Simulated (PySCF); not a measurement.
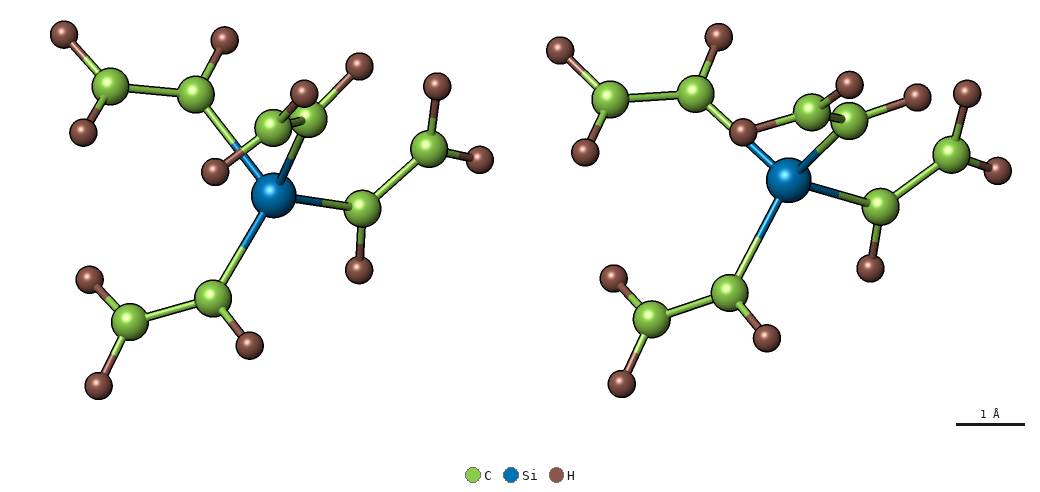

Two geometries of C8H12Si (charge +1, multiplicity 2), drawn at one scale. One is the start of a relaxation, the other its converged end. The picture is a ball-and-stick view, seen from a free direction.

The calculation used PBE0-D3(BJ)/def2-SVP geometry optimisation, gas phase in PySCF. 

Q: Which geometry has the lower energy?

A: The left one is the relaxed one. The start comes from GFN2-xTB. The energy falls by 13.7 kcal/mol in 10 geometry steps. The largest force component goes from 1.7 to 0.022 eV/Å. The atom that moves furthest after the best rigid fit is an H atom (0.74 Å). By element the largest moves are H 0.74 Å, C 0.37 Å, Si 0.26 Å. Near-neighbour distances that change, for instance: C–Si 1.903 → 1.843 Å, C–C 1.318 → 1.356 Å, C–Si 1.918 → 1.898 Å, C–H 1.082 → 1.097 Å. Bond angles that change, for instance: C–Si–C 100.6° → 79.6°, C–Si–C 104.6° → 117.5°, C–Si–C 105.9° → 113.5°. Among other motions, groups turn about C–Si by about 25°.

The PBE0-D3(BJ)/def2-SVP geometry optimisation behind this (21 atoms in its input) took 4.4 min of wall time on one thread (processor not recorded).
